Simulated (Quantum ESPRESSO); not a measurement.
# CCl2: projected density-of-states run

- system: CCl2 (3 atoms in the cell)
- method: Kohn-Sham DFT of a periodic cell, PW91, JTH 2.0 PBE (Quantum ESPRESSO 7.5)

The run did not end well.

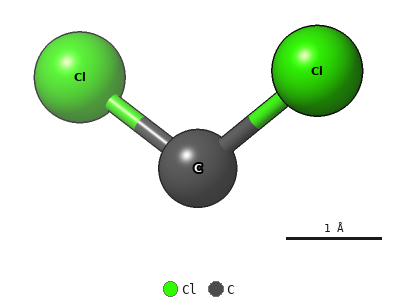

**Figure 1.** The structure as given in the input (ball-and-stick view of the molecule without its box, seen at a tilt).

### The input
```
&CONTROL
  calculation = 'scf'
  prefix = 'pwscf'
  outdir = './tmp'
  pseudo_dir = './pseudo'
  tprnfor = .true.
  disk_io = 'low'
/
&SYSTEM
  ibrav = 0
  celldm(1) = 8
  nat = 3
  ntyp = 2
  ecutwfc = 45
  ecutrho = 270
  nbnd = 18
  input_dft = 'XC-000I-000I-109L-134L-000I-000I'
  occupations = 'smearing'
  smearing = 'gaussian'
  degauss = 0.00073499
  nspin = 2
  starting_magnetization(1) = 0.0714
  starting_magnetization(2) = 0
  tot_magnetization = 2
  assume_isolated = 'mt'
/
&ELECTRONS
  conv_thr = 6d-10
  electron_maxstep = 120
  mixing_beta = 0.3
/
ATOMIC_SPECIES
Cl    35.4500 Cl.GGA_PBE-JTH.UPF
C     12.0110 C.GGA_PBE-JTH.UPF
CELL_PARAMETERS alat
  2.8345891869387   0.0000000000000   0.0000000000000
  0.0000000000000   2.5983734213604   0.0000000000000
  0.0000000000000   0.0000000000000   2.5983734213604
ATOMIC_POSITIONS crystal
Cl     0.6002000000    0.4622450000    0.5477490000
C      0.4671060000    0.4369550000    0.4875060000
Cl     0.4039000000    0.5740350000    0.4494810000
K_POINTS gamma
```

### File pp_density.in
```
&INPUTPP
  prefix = 'pwscf'
  outdir = './tmp'
  filplot = 'density.dat'
  plot_num = 0
/
&PLOT
  nfile = 1
  filepp(1) = 'density.dat'
  iflag = 3
  output_format = 6
  fileout = 'density.cube'
/
```

### File pp_potential.in
```
&INPUTPP
  prefix = 'pwscf'
  outdir = './tmp'
  filplot = 'potential.dat'
  plot_num = 11
/
&PLOT
  nfile = 1
  filepp(1) = 'potential.dat'
  iflag = 3
  output_format = 6
  fileout = 'potential.cube'
/
```

### File pp_spin.in
```
&INPUTPP
  prefix = 'pwscf'
  outdir = './tmp'
  filplot = 'spin.dat'
  plot_num = 6
/
&PLOT
  nfile = 1
  filepp(1) = 'spin.dat'
  iflag = 3
  output_format = 6
  fileout = 'spin.cube'
/
```

### File nscf.in
```
&CONTROL
  calculation = 'nscf'
  prefix = 'pwscf'
  outdir = './tmp'
  pseudo_dir = './pseudo'
  disk_io = 'low'
/
&SYSTEM
  ibrav = 0
  celldm(1) = 8
  nat = 3
  ntyp = 2
  ecutwfc = 45
  ecutrho = 270
  nbnd = 18
  input_dft = 'XC-000I-000I-109L-134L-000I-000I'
  occupations = 'tetrahedra_opt'
  nspin = 2
  starting_magnetization(1) = 0.0714
  starting_magnetization(2) = 0
  assume_isolated = 'mt'
/
&ELECTRONS
  conv_thr = 1d-08
  electron_maxstep = 120
  mixing_beta = 0.3
  startingwfc = 'random'
/
ATOMIC_SPECIES
Cl    35.4500 Cl.GGA_PBE-JTH.UPF
C     12.0110 C.GGA_PBE-JTH.UPF
CELL_PARAMETERS alat
  2.8345891869387   0.0000000000000   0.0000000000000
  0.0000000000000   2.5983734213604   0.0000000000000
  0.0000000000000   0.0000000000000   2.5983734213604
ATOMIC_POSITIONS crystal
Cl     0.6002000000    0.4622450000    0.5477490000
C      0.4671060000    0.4369550000    0.4875060000
Cl     0.4039000000    0.5740350000    0.4494810000
K_POINTS automatic
2 2 2 0 0 0
```

Command:
```bash
OMP_NUM_THREADS=1 pw.x -in pw.in > pw.out
OMP_NUM_THREADS=1 pp.x -in pp_density.in > pp_density.out
OMP_NUM_THREADS=1 pp.x -in pp_potential.in > pp_potential.out
OMP_NUM_THREADS=1 pp.x -in pp_spin.in > pp_spin.out
OMP_NUM_THREADS=1 pw.x -in nscf.in > nscf.out
```

### What the program printed
```
This program is part of the open-source Quantum ESPRESSO suite
     for quantum simulation of materials; please cite
         "P. Giannozzi et al., J. Phys.:Condens. Matter 21 395502 (2009);
         "P. Giannozzi et al., J. Phys.:Condens. Matter 29 465901 (2017);
         "P. Giannozzi et al., J. Chem. Phys. 152 154105 (2020);
          URL
     in publications or presentations arising from this work. More details at

     file Cl.GGA_PBE-JTH.UPF: wavefunction(s)  3S 0S 3P 0P renormalized
     file C.GGA_PBE-JTH.UPF: wavefunction(s)  0S 2P 0P renormalized

     IMPORTANT: XC functional enforced from input :
     Exchange-correlation= XC-000I-000I-109L-134L-000I-000I
                           (   0   0 109 134   0   0   0)
     Any further DFT definition will be discarded
     Please, verify this is what you really want

     gamma-point specific algorithms are used

     G-vector sticks info
     --------------------
     sticks:   dense  smooth     PW     G-vecs:    dense   smooth      PW
     Sum       10139    6761   1689               734271   399741   49877

     Using Slab Decomposition

     bravais-lattice index     =            0
     lattice parameter (alat)  =       8.0000  a.u.
     unit-cell volume          =    9798.5817 (a.u.)^3
     number of atoms/cell      =            3
     number of atomic types    =            2
     number of electrons       =        18.00 (up:  10.00, down:   8.00)
     number of Kohn-Sham states=           18
     kinetic-energy cutoff     =      45.0000  Ry
     charge density cutoff     =     270.0000  Ry
     scf convergence threshold =      6.0E-10
     mixing beta               =       0.3000
     number of iterations used =            8  plain     mixing
     Exchange-correlation= XC-000I-000I-109L-134L-000I-000I
                           (   0   0 109 134   0   0   0)
     Assuming isolated system, Martyna-Tuckerman method

     celldm(1)=   8.000000  celldm(2)=   0.000000  celldm(3)=   0.000000
     celldm(4)=   0.000000  celldm(5)=   0.000000  celldm(6)=   0.000000

     crystal axes: (cart. coord. in units of alat)
               a(1) = (   2.834589   0.000000   0.000000 )
               a(2) = (   0.000000   2.598373   0.000000 )
               a(3) = (   0.000000   0.000000   2.598373 )

     reciprocal axes: (cart. coord. in units 2 pi/alat)
               b(1) = (  0.352785  0.000000  0.000000 )
               b(2) = (  0.000000  0.384856  0.000000 )
               b(3) = (  0.000000  0.000000  0.384856 )

     PseudoPot. # 1 for Cl read from file:
     Cl.GGA_PBE-JTH.UPF
     Pseudo is Projector augmented-wave + core cor, Zval =  7.0
     Generated using ATOMPAW code
     Shape of augmentation charge: SINC**2
     Using radial grid of 1004 points,  4 beta functions with:
                l(1) =   0
                l(2) =   0
                l(3) =   1
                l(4) =   1
     Q(r) pseudized with 0 coefficients

     PseudoPot. # 2 for C  read from file:
     C.GGA_PBE-JTH.UPF
     Pseudo is Projector augmented-wave + core cor, Zval =  4.0
     Generated using ATOMPAW code
     Shape of augmentation charge: SINC**2
     Using radial grid of  920 points,  4 beta functions with:
                l(1) =   0
                l(2) =   0
                l(3) =   1
                l(4) =   1
     Q(r) pseudized with 0 coefficients

     atomic species   valence    mass     pseudopotential
     Cl                7.00    35.45000     Cl( 1.00)
     C                 4.00    12.01100     C ( 1.00)

     Starting magnetic structure
     atomic species   magnetization
     Cl              0.071
     C               0.000

     No symmetry found

   Cartesian axes

     site n.     atom                  positions (alat units)
         1        Cl     tau(   1) = (   1.7013204   1.2010851   1.4232564  )
         2        C      tau(   2) = (   1.3240536   1.1353723   1.2667226  )
         3        Cl     tau(   3) = (   1.1448906   1.4915573   1.1679195  )

     number of k points=     1  Gaussian smearing, width (Ry)=  0.0007
                       cart. coord. in units 2pi/alat
        k(    1) = (   0.0000000   0.0000000   0.0000000), wk =   1.0000000

     Dense  grid:   367136 G-vectors     FFT dimensions: ( 120, 120, 120)

     Smooth grid:   199871 G-vectors     FFT dimensions: ( 100,  90,  90)

     WARNING: libxc functional with ID  109 depends
      on external parameters: check the user_guide of
      QE if you need to modify them or to check their
      default values.

     Check: negative core charge=   -0.000004
     Generating pointlists ...
     new r_m :   0.1694 (alat units)  1.3555 (a.u.) for type    1
     new r_m :   0.1694 (alat units)  1.3555 (a.u.) for type    2

     Initial potential from superposition of free atoms

     starting charge      17.9999, renormalised to      18.0000

     negative rho (up, down):  9.117E-02 7.883E-02
     Starting wfcs are   24 randomized atomic wfcs

     Self-consistent Calculation

     iteration #  1     ecut=    45.00 Ry     beta= 0.30
     Davidson diagonalization with overlap
     ethr =  1.00E-02,  avg # of iterations = 13.5

     Threshold (ethr) on eigenvalues was too large:
     Diagonalizing with lowered threshold

     Davidson diagonalization with overlap
     ethr =  6.09E-04,  avg # of iterations =  3.0

     negative rho (up, down):  9.128E-02 7.977E-02

     total energy              =    -177.67314838 Ry
     estimated scf accuracy    <       0.10883500 Ry

     total magnetization       =     2.00 Bohr mag/cell
     absolute magnetization    =     2.02 Bohr mag/cell

     iteration #  2     ecut=    45.00 Ry     beta= 0.30
     Davidson diagonalization with overlap
     ethr =  6.05E-04,  avg # of iterations =  2.0

     negative rho (up, down):  9.156E-02 8.090E-02

     total energy              =    -177.67329906 Ry
     estimated scf accuracy    <       0.02700964 Ry

     total magnetization       =     2.00 Bohr mag/cell
     absolute magnetization    =     2.03 Bohr mag/cell

     iteration #  3     ecut=    45.00 Ry     beta= 0.30
     Davidson diagonalization with overlap
     ethr =  1.50E-04,  avg # of iterations = 10.5

     negative rho (up, down):  9.154E-02 8.300E-02

     total energy              =    -177.61523783 Ry
     estimated scf accuracy    <       0.01200720 Ry

     total magnetization       =     2.00 Bohr mag/cell
     absolute magnetization    =     2.03 Bohr mag/cell

     iteration #  4     ecut=    45.00 Ry     beta= 0.30
     Davidson diagonalization with overlap
     ethr =  6.67E-05,  avg # of iterations =  3.0

     negative rho (up, down):  9.088E-02 8.298E-02

     total energy              =    -177.62204317 Ry
     estimated scf accuracy    <       0.00157100 Ry

     total magnetization       =     2.00 Bohr mag/cell
     absolute magnetization    =     2.05 Bohr mag/cell

     iteration #  5     ecut=    45.00 Ry     beta= 0.30
     Davidson diagonalization with overlap
     ethr =  8.73E-06,  avg # of iterations = 12.0

     negative rho (up, down):  8.978E-02 8.286E-02

     total energy              =    -177.62370972 Ry
     estimated scf accuracy    <       0.00068373 Ry

     total magnetization       =     2.00 Bohr mag/cell
     absolute magnetization    =     2.06 Bohr mag/cell

     iteration #  6     ecut=    45.00 Ry     beta= 0.30
     Davidson diagonalization with overlap
     ethr =  3.80E-06,  avg # of iterations =  4.0

     negative rho (up, down):  8.955E-02 8.303E-02

     total energy              =    -177.62423730 Ry
     estimated scf accuracy    <       0.00012810 Ry

     total magnetization       =     2.00 Bohr mag/cell
     absolute magnetization    =     2.07 Bohr mag/cell

     iteration #  7     ecut=    45.00 Ry     beta= 0.30
     Davidson diagonalization with overlap
     ethr =  7.12E-07,  avg # of iterations =  7.5

     negative rho (up, down):  8.925E-02 8.300E-02

     total energy              =    -177.62418251 Ry
     estimated scf accuracy    <       0.00003018 Ry

     total magnetization       =     2.00 Bohr mag/cell
     absolute magnetization    =     2.07 Bohr mag/cell

     iteration #  8     ecut=    45.00 Ry     beta= 0.30
     Davidson diagonalization with overlap
     ethr =  1.68E-07,  avg # of iterations =  3.0

     negative rho (up, down):  8.917E-02 8.305E-02

     total energy              =    -177.62418780 Ry
     estimated scf accuracy    <       0.00000389 Ry

     total magnetization       =     2.00 Bohr mag/cell
     absolute magnetization    =     2.08 Bohr mag/cell

     iteration #  9     ecut=    45.00 Ry     beta= 0.30
     Davidson diagonalization with overlap
     ethr =  2.16E-08,  avg # of iterations =  4.0

     negative rho (up, down):  8.913E-02 8.313E-02

     total energy              =    -177.62418732 Ry
     estimated scf accuracy    <       0.00000180 Ry

     total magnetization       =     2.00 Bohr mag/cell
     absolute magnetization    =     2.08 Bohr mag/cell

     iteration # 10     ecut=    45.00 Ry     beta= 0.30
     Davidson diagonalization with overlap
     ethr =  9.99E-09,  avg # of iterations =  2.0

     negative rho (up, down):  8.909E-02 8.316E-02

     total energy              =    -177.62418816 Ry
     estimated scf accuracy    <       0.00000022 Ry

     total magnetization       =     2.00 Bohr mag/cell
     absolute magnetization    =     2.08 Bohr mag/cell

     iteration # 11     ecut=    45.00 Ry     beta= 0.30
     Davidson diagonalization with overlap
     ethr =  1.21E-09,  avg # of iterations =  4.5

     negative rho (up, down):  8.908E-02 8.318E-02

     total energy              =    -177.62418846 Ry
     estimated scf accuracy    <       0.00000004 Ry

     total magnetization       =     2.00 Bohr mag/cell
     absolute magnetization    =     2.08 Bohr mag/cell

     iteration # 12     ecut=    45.00 Ry     beta= 0.30
     Davidson diagonalization with overlap
     ethr =  2.33E-10,  avg # of iterations =  4.0

     negative rho (up, down):  8.907E-02 8.319E-02

     total energy              =    -177.62418845 Ry
     estimated scf accuracy    <          9.6E-09 Ry

     total magnetization       =     2.00 Bohr mag/cell
     absolute magnetization    =     2.08 Bohr mag/cell

     iteration # 13     ecut=    45.00 Ry     beta= 0.30
     Davidson diagonalization with overlap
     ethr =  5.36E-11,  avg # of iterations =  3.0

     negative rho (up, down):  8.907E-02 8.320E-02

     total energy              =    -177.62418850 Ry
     estimated scf accuracy    <          3.5E-09 Ry

     total magnetization       =     2.00 Bohr mag/cell
     absolute magnetization    =     2.08 Bohr mag/cell

     iteration # 14     ecut=    45.00 Ry     beta= 0.30
     Davidson diagonalization with overlap
     ethr =  1.94E-11,  avg # of iterations =  4.0

     negative rho (up, down):  8.908E-02 8.321E-02

     Magnetic moment per site  (integrated on atomic sphere of radius R)
     atom   1 (R=0.169)  charge=  2.9825  magn=  0.1176
     atom   2 (R=0.169)  charge=  2.2145  magn=  0.8053
     atom   3 (R=0.169)  charge=  2.9807  magn=  0.1184

     End of self-consistent calculation

 ------ SPIN UP ------------

          k = 0.0000 0.0000 0.0000 ( 24939 PWs)   bands (ev):

   -23.2996 -21.5599 -15.4876 -11.8567 -10.5839 -10.3213  -8.6107  -8.1245
    -7.6335  -5.2213  -1.5888  -0.6335  -0.2337   0.9321   1.0130   1.0472
     1.1118   1.4461

 ------ SPIN DOWN ----------

          k = 0.0000 0.0000 0.0000 ( 24939 PWs)   bands (ev):

   -22.8737 -21.2859 -14.4570 -11.3871  -9.8018  -9.5786  -8.3369  -7.9558
    -5.4964  -2.9091  -0.9535  -0.0679   0.0227   1.0611   1.1339   1.1847
     1.2653   1.5604

     the spin up/dw Fermi energies are    -4.6046   -7.7371 ev

!    total energy              =    -177.62418850 Ry
     total all-electron energy =      -177.624188 Ry
     estimated scf accuracy    <          4.5E-10 Ry
     smearing contrib. (-TS)   =      -0.00000000 Ry
     internal energy E=F+TS    =    -177.62418850 Ry

     The total energy is F=E-TS. E is the sum of the following terms:
     one-electron contribution =    -216.78479651 Ry
     hartree contribution      =     110.60386802 Ry
     xc contribution           =     -19.43475917 Ry
     ewald contribution        =      52.03925982 Ry
     one-center paw contrib.   =    -104.04776066 Ry

     total magnetization       =     2.00 Bohr mag/cell
     absolute magnetization    =     2.08 Bohr mag/cell

     convergence has been achieved in  14 iterations

     negative rho (up, down):  8.908E-02 8.321E-02

     Forces acting on atoms (cartesian axes, Ry/au):

     atom    1 type  1   force =    -0.03313873   -0.04372897   -0.01137880
     atom    2 type  2   force =     0.04863320    0.09285861    0.01485419
     atom    3 type  1   force =    -0.01549447   -0.04912964   -0.00347539

     Total force =     0.130439     Total SCF correction =     0.000030

=------------------------------------------------------------------------------=
   JOB DONE.
=------------------------------------------------------------------------------=
```

### File pp_density.out
```
This program is part of the open-source Quantum ESPRESSO suite
     for quantum simulation of materials; please cite
         "P. Giannozzi et al., J. Phys.:Condens. Matter 21 395502 (2009);
         "P. Giannozzi et al., J. Phys.:Condens. Matter 29 465901 (2017);
         "P. Giannozzi et al., J. Chem. Phys. 152 154105 (2020);
          URL
     in publications or presentations arising from this work. More details at

     ./tmp/pwscf.save/

     WARNING: libxc functional with ID  109 depends
      on external parameters: check the user_guide of
      QE if you need to modify them or to check their
      default values.
     file Cl.GGA_PBE-JTH.UPF: wavefunction(s)  3S 0S 3P 0P renormalized
     file C.GGA_PBE-JTH.UPF: wavefunction(s)  0S 2P 0P renormalized

     IMPORTANT: XC functional enforced from input :
     Exchange-correlation= XC-000I-000I-109L-134L-000I-000I
                           (   0   0 109 134   0   0   0)
     Any further DFT definition will be discarded
     Please, verify this is what you really want

     G-vector sticks info
     --------------------
     sticks:   dense  smooth     PW     G-vecs:    dense   smooth      PW
     Sum       10139    6761   1689               734271   399741   49877

     Using Slab Decomposition

     Check: negative core charge=   -0.000004

     negative rho (up, down):  8.908E-02 8.321E-02

     Calling punch_plot, plot_num =   0
     Writing data to file  density.dat
     Reading data from file  density.dat

     Writing data to be plotted to file density.cube
     Plot Type: 3D                     Output format: Gaussian cube

=------------------------------------------------------------------------------=
   JOB DONE.
=------------------------------------------------------------------------------=
```

### File pp_spin.out
```
This program is part of the open-source Quantum ESPRESSO suite
     for quantum simulation of materials; please cite
         "P. Giannozzi et al., J. Phys.:Condens. Matter 21 395502 (2009);
         "P. Giannozzi et al., J. Phys.:Condens. Matter 29 465901 (2017);
         "P. Giannozzi et al., J. Chem. Phys. 152 154105 (2020);
          URL
     in publications or presentations arising from this work. More details at

     ./tmp/pwscf.save/

     WARNING: libxc functional with ID  109 depends
      on external parameters: check the user_guide of
      QE if you need to modify them or to check their
      default values.
     file Cl.GGA_PBE-JTH.UPF: wavefunction(s)  3S 0S 3P 0P renormalized
     file C.GGA_PBE-JTH.UPF: wavefunction(s)  0S 2P 0P renormalized

     IMPORTANT: XC functional enforced from input :
     Exchange-correlation= XC-000I-000I-109L-134L-000I-000I
                           (   0   0 109 134   0   0   0)
     Any further DFT definition will be discarded
     Please, verify this is what you really want

     G-vector sticks info
     --------------------
     sticks:   dense  smooth     PW     G-vecs:    dense   smooth      PW
     Sum       10139    6761   1689               734271   399741   49877

     Using Slab Decomposition

     Check: negative core charge=   -0.000004

     negative rho (up, down):  8.908E-02 8.321E-02

     Calling punch_plot, plot_num =   6
     Writing data to file  spin.dat
     Reading data from file  spin.dat

     Writing data to be plotted to file spin.cube
     Plot Type: 3D                     Output format: Gaussian cube

=------------------------------------------------------------------------------=
   JOB DONE.
=------------------------------------------------------------------------------=
```

### Outcome

| quantity | value |
| --- | --- |
| outcome | stopped at the time limit |
| electrons treated | 18 |
| free energy | −2416.7002 eV |
| net moment of the cell (fixed by the input) | 2.00 μB |
| integrated absolute moment | 2.08 μB |
| dipole moment | 0.29 Debye |
| largest force (length of the vector) | 2.722 eV/Å |
| hardware | 1 thread of AMD EPYC (Zen 3), 189 GiB of memory available, shared host |
| wall time | 16 min |
| peak memory | 0.92 GiB |

### Diagnosis

The run was cut off by its time limit, so the output is incomplete. Further notes kept with the run: potentials made for another functional; Conversion: Gamma charge to K charge; eigenvalues not converged. Notes on the run: negative rho. Points of doubt noted for this run: potentials made for another functional.
